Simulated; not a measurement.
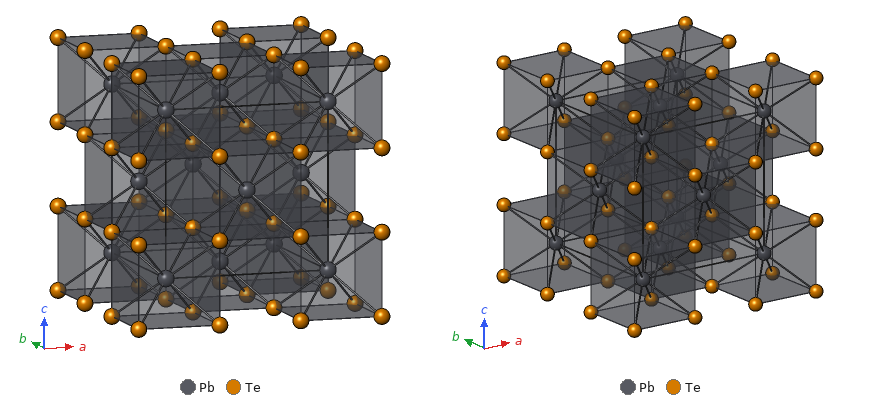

Polyhedra are drawn about Pb (bonds: Pb–Te below 3.7 Å); other atoms are plain spheres. Two views of the same piece.

Te₂Pb (space group Fm-3m, No. 225): the input geometry of an electronic-structure calculation (not necessarily at equilibrium); the starting structure was generated, so it need not be a known form of this composition.

**What figure surrounds each Pb atom, and what does it share with the other drawn polyhedra?**

Pb: PbTe8 cube, sharing edges with twelve neighbours.

**What is the connectivity of the polyhedra: isolated, groups, chains, layers or framework?**

They form a three-dimensional framework of edge-sharing cubes.

**How far apart are the centres of linked polyhedra?**

Centre to centre across a shared edge: 5.37 Å.

Time and hardware: the HSE06 single point behind this (3 atoms in its input) took 96 s of wall time on 4 threads (processor not recorded). The program was a development build.
